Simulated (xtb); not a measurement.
# Run report: C3H5Si, geometry relaxation (part 1 of 4)

C3H5Si, multiplicity 2, SMILES C#C[SiH]C, computed with GFN2-xTB (xtb 6.7.1).

The geometry: force field.

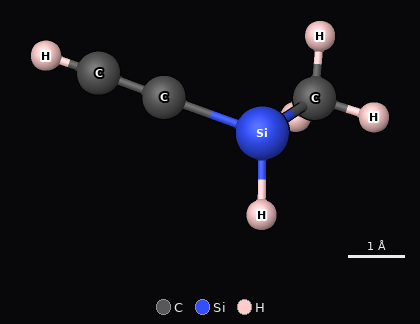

**Figure 1.** The structure as given in the input (ball-and-stick view, seen at a tilt). Bond lengths as drawn: C–C 1.27 Å, C–H 1.00 to 1.14 Å, C–Si 1.77 to 1.90 Å and H–Si 1.49 Å.

Input file (coord):
```
$coord
      4.785731410615     -0.334481524059      1.499119734666  c
      2.634089245116      0.537627082456      0.923509157105  c
     -0.614727908341      1.775964611923      0.036093768980  si
     -2.743504387732     -0.740772640853     -0.493974408977  c
      6.522767664371     -0.966216967521      1.927520647118  h
     -0.391362280410      3.483521138135     -2.182255728718  h
     -4.698992981494      0.026834110970     -0.904422923246  h
     -2.256332992803     -1.925630920994     -2.092682710411  h
     -3.070427007292     -1.944339209627      1.254589174139  h
$end
```

Command:
```bash
xtb coord --gfn2 -u 1 --json --ohess > coord.out 2> xtb.err
```

Output:
```
* xtb version 6.7.1
   ID    Z sym.   atoms
    1    6 c      1, 2, 4
    2   14 si     3
    3    1 h      5-9

           -------------------------------------------------
          |                Calculation Setup                |
           -------------------------------------------------

          program call               : xtb coord --gfn2 -u 1 --json --ohess
          coordinate file            : coord
          omp threads                :                     1

           -------------------------------------------------
          |                 G F N 2 - x T B                 |
           -------------------------------------------------

      * Hamiltonian:
        H0-scaling (s, p, d)           1.850000    2.230000    2.230000
        zeta-weighting                 0.500000
      * Dispersion:
        s8                             2.700000
        a1                             0.520000
        a2                             5.000000
        s9                             5.000000
      * Repulsion:
        kExp                           1.500000    1.000000
        rExp                           1.000000
      * Coulomb:
        alpha                          2.000000
        third order                    shell-resolved
        anisotropic                    true
        a3                             3.000000
        a5                             4.000000
        cn-shift                       1.200000
        cn-exp                         4.000000
        max-rad                        5.000000

          ...................................................
          :                      SETUP                      :
          :.................................................:
          :  # basis functions                  27          :
          :  # atomic orbitals                  26          :
          :  # shells                           14          :
          :  # electrons                        21          :
          :  max. iterations                   250          :
          :  Hamiltonian                  GFN2-xTB          :
          :  restarted?                      false          :
          :  GBSA solvation                  false          :
          :  PC potential                    false          :
          :  electronic temp.          300.0000000     K    :
          :  accuracy                    1.0000000          :
          :  -> integral cutoff          0.2500000E+02      :
          :  -> integral neglect         0.1000000E-07      :
          :  -> SCF convergence          0.1000000E-05 Eh   :
          :  -> wf. convergence          0.1000000E-03 e    :
          :  Broyden damping             0.4000000          :
          :  net charge                          0          :
          :  unpaired electrons                  1          :
          ...................................................

 iter      E             dE          RMSdq      gap      omega  full diag
   1    -10.7150370 -0.107150E+02  0.704E+00    2.09       0.0  T
   2    -10.7248363 -0.979932E-02  0.440E+00    2.19       1.0  T
   3    -10.6751056  0.497307E-01  0.239E+00    2.08       1.0  T
   4    -10.7154310 -0.403254E-01  0.125E+00    1.93       1.0  T
   5    -10.7285479 -0.131169E-01  0.463E-01    2.11       1.0  T
   6    -10.7286578 -0.109861E-03  0.287E-01    2.08       1.0  T
   7    -10.7286548  0.298194E-05  0.109E-01    2.08       1.0  T
   8    -10.7286713 -0.164541E-04  0.346E-02    2.06       1.0  T
   9    -10.7286715 -0.257868E-06  0.122E-02    2.06       2.7  T
  10    -10.7286716 -0.271270E-07  0.407E-03    2.06       8.2  T
  11    -10.7286716 -0.230101E-07  0.977E-04    2.06      34.1  T
  12    -10.7286716 -0.119488E-08  0.374E-04    2.06      89.2  T

   *** convergence criteria satisfied after 12 iterations ***

         #    Occupation            Energy/Eh            Energy/eV
      -------------------------------------------------------------
         1        2.0000           -0.6955105             -18.9258
       ...           ...                  ...                  ...
         5        2.0000           -0.4750561             -12.9269
         6        2.0000           -0.4678890             -12.7319
         7        2.0000           -0.4168441             -11.3429
         8        2.0000           -0.4132042             -11.2439
         9        2.0000           -0.3965100             -10.7896
        10        2.0000           -0.3925841             -10.6828
        11        1.0000           -0.2772376              -7.5440 (HOMO)
        12                         -0.2013771              -5.4797 (LUMO)
        13                         -0.1876927              -5.1074
        14                         -0.1512578              -4.1159
        15                         -0.1153037              -3.1376
        16                         -0.0786796              -2.1410
       ...                                ...                  ...
        26                          1.1093839              30.1879
      -------------------------------------------------------------
                  HL-Gap            0.0758605 Eh            2.0643 eV
             Fermi-level           -0.2871091 Eh           -7.8126 eV

 SCC (total)                   0 d,  0 h,  0 min,  0.004 sec
 SCC setup                      ...        0 min,  0.000 sec (  3.603%)
 Dispersion                     ...        0 min,  0.000 sec (  1.104%)
 classical contributions        ...        0 min,  0.000 sec (  0.217%)
 integral evaluation            ...        0 min,  0.000 sec ( 12.057%)
 iterations                     ...        0 min,  0.002 sec ( 57.838%)
 molecular gradient             ...        0 min,  0.001 sec ( 22.250%)
 printout                       ...        0 min,  0.000 sec (  2.237%)

         :::::::::::::::::::::::::::::::::::::::::::::::::::::
         ::                     SUMMARY                     ::
         :::::::::::::::::::::::::::::::::::::::::::::::::::::
         :: total energy             -10.530930001681 Eh    ::
         :: gradient norm              0.213277539815 Eh/a0 ::
         :: HOMO-LUMO gap              2.064269773791 eV    ::
         ::.................................................::
         :: SCC energy               -10.728670133550 Eh    ::
         :: -> isotropic ES            0.010734741043 Eh    ::
         :: -> anisotropic ES         -0.000269711226 Eh    ::
         :: -> anisotropic XC          0.012575074313 Eh    ::
         :: -> dispersion             -0.004841715421 Eh    ::
         :: repulsion energy           0.197740131869 Eh    ::
         :: add. restraining           0.000000000000 Eh    ::
         :: total charge               0.000000000000 e     ::
         :::::::::::::::::::::::::::::::::::::::::::::::::::::

      -----------------------------------------------------------
     |                   =====================                   |
     |                        A N C O P T                        |
     |                   =====================                   |
     |               Approximate Normal Coordinate               |
     |                Rational Function Optimizer                |
      -----------------------------------------------------------

          ...................................................
          :                      SETUP                      :
          :.................................................:
          :   optimization level            normal          :
          :   max. optcycles                   200          :
          :   ANC micro-cycles                  20          :
          :   degrees of freedom                21          :
          :.................................................:
          :   RF solver                   davidson          :
          :   write xtbopt.log                true          :
          :   linear?                        false          :
          :   energy convergence         0.5000000E-05 Eh   :
          :   grad. convergence          0.1000000E-02 Eh/α :
          :   maximum RF displ.          1.0000000          :
          :   Hlow (freq-cutoff)         0.1000000E-01      :
          :   Hmax (freq-cutoff)         5.0000000          :
          :   S6 in model hess.         20.0000000          :
          ...................................................

generating ANC from exact Hessian ...
Using Lindh-Hessian (1995)
 Shifting diagonal of input Hessian by    9.9390936737869685E-003
 Lowest  eigenvalues of input Hessian
    0.000000    0.000000    0.000000    0.000000    0.000000    0.000000
    0.010000    0.010266    0.014650    0.017393    0.025629    0.028387
    0.061708    0.073245    0.087030    0.096638    0.110274    0.145599
 Highest eigenvalues
    0.546345    0.837068    0.918667    1.047836    1.226082    2.182982

........................................................................
.............................. CYCLE    1 ..............................
........................................................................

 iter      E             dE          RMSdq      gap      omega  full diag
   1    -10.7286716 -0.107287E+02  0.568E-05    2.06       0.0  T
   2    -10.7286716 -0.667910E-12  0.314E-05    2.06    1063.1  T
   3    -10.7286716  0.134470E-11  0.234E-05    2.06    1424.1  T
     SCC iter.                  ...        0 min,  0.001 sec
     gradient                   ...        0 min,  0.001 sec
 * total energy  :   -10.5309300 Eh     change       -0.1155183E-09 Eh
   gradient norm :     0.2132767 Eh/α   predicted     0.0000000E+00 (-100.00%)
   displ. norm   :     0.2261953 α      lambda       -0.3354166E-01
   maximum displ.:     0.1053220 α      in ANC's #13, #20, #6, ...

........................................................................
.............................. CYCLE    2 ..............................
........................................................................

 iter      E             dE          RMSdq      gap      omega  full diag
   1    -10.7746311 -0.107746E+02  0.658E-01    2.24       0.0  T
   2    -10.7748725 -0.241349E-03  0.549E-01    2.15       1.0  T
   3    -10.7747709  0.101552E-03  0.334E-01    2.18       1.0  T
   4    -10.7743429  0.428007E-03  0.268E-01    2.15       1.0  T
   5    -10.7749554 -0.612453E-03  0.875E-02    2.16       1.0  T
   6    -10.7749593 -0.388633E-05  0.346E-02    2.17       1.0  T
   7    -10.7749597 -0.458499E-06  0.922E-03    2.17       3.6  T
   8    -10.7749598 -0.321236E-07  0.240E-03    2.17      13.9  T
   9    -10.7749598 -0.682088E-08  0.773E-04    2.17      43.1  T
  10    -10.7749598 -0.628940E-09  0.327E-04    2.17     102.0  T
     SCC iter.                  ...        0 min,  0.002 sec
     gradient                   ...        0 min,  0.001 sec
 * total energy  :   -10.5503159 Eh     change       -0.1938590E-01 Eh
   gradient norm :     0.0475256 Eh/α   predicted    -0.1762889E-01 (  -9.06%)
   displ. norm   :     0.1887111 α      lambda       -0.3153219E-02
   maximum displ.:     0.1250450 α      in ANC's #2, #6, #4, ...

........................................................................
.............................. CYCLE    3 ..............................
........................................................................

 iter      E             dE          RMSdq      gap      omega  full diag
   1    -10.7735011 -0.107735E+02  0.529E-01    2.08       0.0  T
   2    -10.7735121 -0.110273E-04  0.357E-01    2.08       1.0  T
   3    -10.7735053  0.681076E-05  0.500E-02    2.07       1.0  T
   4    -10.7735131 -0.775387E-05  0.538E-02    2.08       1.0  T
   5    -10.7735116  0.153305E-05  0.304E-02    2.08       1.1  T
   6    -10.7735163 -0.477159E-05  0.589E-03    2.07       5.7  T
   7    -10.7735164 -0.106167E-06  0.325E-03    2.07      10.2  T
   8    -10.7735164 -0.612994E-08  0.129E-03    2.07      25.8  T
   9    -10.7735164 -0.567477E-09  0.320E-04    2.07     104.3  T
  10    -10.7735164 -0.213412E-10  0.148E-04    2.07     224.9  T
     SCC iter.                  ...        0 min,  0.002 sec
     gradient                   ...        0 min,  0.001 sec
 * total energy  :   -10.5521885 Eh     change       -0.1872564E-02 Eh
   gradient norm :     0.0113359 Eh/α   predicted    -0.1632757E-02 ( -12.81%)
   displ. norm   :     0.1221414 α      lambda       -0.4358775E-03
   maximum displ.:     0.0777862 α      in ANC's #1, #5, #2, ...

........................................................................
.............................. CYCLE    4 ..............................
........................................................................

 iter      E             dE          RMSdq      gap      omega  full diag
   1    -10.7758911 -0.107759E+02  0.294E-01    2.03       0.0  T
   2    -10.7758942 -0.309176E-05  0.195E-01    2.02       1.0  T
   3    -10.7758884  0.583474E-05  0.378E-02    2.01       1.0  T
   4    -10.7758871  0.123018E-05  0.368E-02    2.02       1.0  T
   5    -10.7758957 -0.856493E-05  0.112E-02    2.02       3.0  T
   6    -10.7758958 -0.124647E-06  0.337E-03    2.02       9.9  T
   7    -10.7758958 -0.356578E-08  0.135E-03    2.02      24.7  T
   8    -10.7758958 -0.798968E-09  0.631E-04    2.02      52.9  T
   9    -10.7758958 -0.208376E-09  0.280E-04    2.02     119.1  T
     SCC iter.                  ...        0 min,  0.002 sec
     gradient                   ...        0 min,  0.001 sec
 * total energy  :   -10.5523364 Eh     change       -0.1479122E-03 Eh
   gradient norm :     0.0099068 Eh/α   predicted    -0.2211913E-03 (  49.54%)
   displ. norm   :     0.1210118 α      lambda       -0.2997441E-03
   maximum displ.:     0.0816315 α      in ANC's #1, #4, #5, ...

........................................................................
.............................. CYCLE    5 ..............................
........................................................................

 iter      E             dE          RMSdq      gap      omega  full diag
   1    -10.7723033 -0.107723E+02  0.332E-01    1.96       0.0  T
   2    -10.7723056 -0.232673E-05  0.211E-01    1.97       1.0  T
   3    -10.7722438  0.618192E-04  0.801E-02    1.95       1.0  T
   4    -10.7722997 -0.559314E-04  0.405E-02    1.96       1.0  T
   5    -10.7723091 -0.933229E-05  0.195E-02    1.96       1.7  T
   6    -10.7723093 -0.233573E-06  0.350E-03    1.96       9.5  T
   7    -10.7723093 -0.401891E-07  0.208E-03    1.96      16.0  T
   8    -10.7723093 -0.318330E-08  0.690E-04    1.96      48.3  T
   9    -10.7723093 -0.158902E-09  0.987E-05    1.96     337.9  T
     SCC iter.                  ...        0 min,  0.002 sec
     gradient                   ...        0 min,  0.001 sec
 * total energy  :   -10.5523407 Eh     change       -0.4286417E-05 Eh
   gradient norm :     0.0107131 Eh/α   predicted    -0.1520663E-03 (3447.63%)
   displ. norm   :     0.0668634 α      lambda       -0.2154221E-03
   maximum displ.:     0.0459656 α      in ANC's #1, #5, #4, ...

........................................................................
.............................. CYCLE    6 ..............................
........................................................................
```

Run time: the xtb run behind this (9 atoms in its input) took 0.22 s of wall time on one thread of Arm Neoverse V1. The host was shared, so the time is rough.
